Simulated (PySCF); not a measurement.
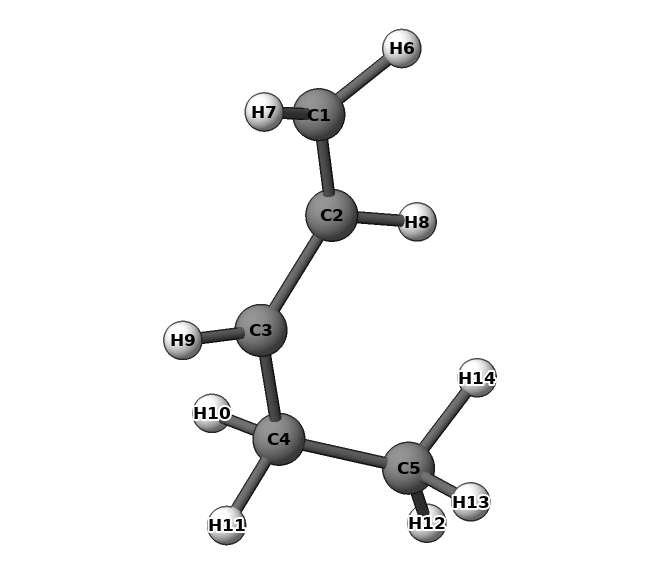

The questions are on isotropic NMR shieldings of the C atoms. The species has charge +1 and is a spin singlet. Geometry: a frame of a GFN2-xTB molecular-dynamics simulation, not a minimum. Properties computed with GIAO PBE0/pcSseg-1 NMR shielding, non-relativistic, gas phase (PySCF 2.14.0).

Give the isotropic NMR shieldings of the C atoms atom by atom.

```json
{"atom": "C1", "σ (ppm)": "−4.8"}
{"atom": "C2", "σ (ppm)": "45.2"}
{"atom": "C3", "σ (ppm)": "−85.8"}
{"atom": "C4", "σ (ppm)": "123.9"}
{"atom": "C5", "σ (ppm)": "176.1"}
```

Run time: the PBE0/pcSseg-1 NMR shielding run behind this (14 atoms in its input) took 33 s on one thread (processor not recorded).
